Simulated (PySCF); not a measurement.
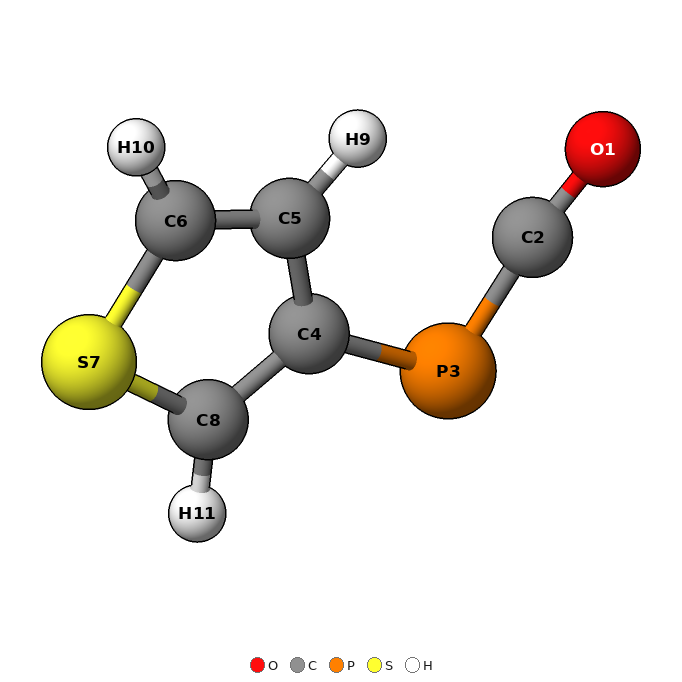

Computed geometry: GFN2-xTB optimisation. No frequency run is at hand to confirm it as a minimum. Method: B3LYP/pcJ-1 indirect spin-spin coupling, non-relativistic, gas phase (PySCF 2.14.0). Isotopes: 13C, 1H, 17O, 31P, 33S.

Give the spin–spin coupling constants of these pairs, with the number of bonds between them: C2/P3, P3/C4, O1/P3, P3/C8, P3/C5, P3/C6, P3/H11, P3/S7.

```
   pair  bonds apart  J (Hz)
 C2, P3            1   −80.3
 P3, C4            1   −42.5
 O1, P3            2    10.4
 P3, C8            2    60.0
 P3, C5            2    −6.9
 P3, C6            3     0.9
P3, H11            3    11.0
 P3, S7            3    −3.2
```

The geometry is semi-empirical. Around P such bond lengths and angles can be off by a tenth of an ångström or more and by several degrees, and values that hang on the shape move with them.

Timing: the B3LYP/pcJ-1 indirect spin-spin coupling run behind this (11 atoms in its input) took 60 s on one thread of Arm Neoverse V1, with a peak memory of 1 GiB. The host was shared with other jobs, which can slow a run.
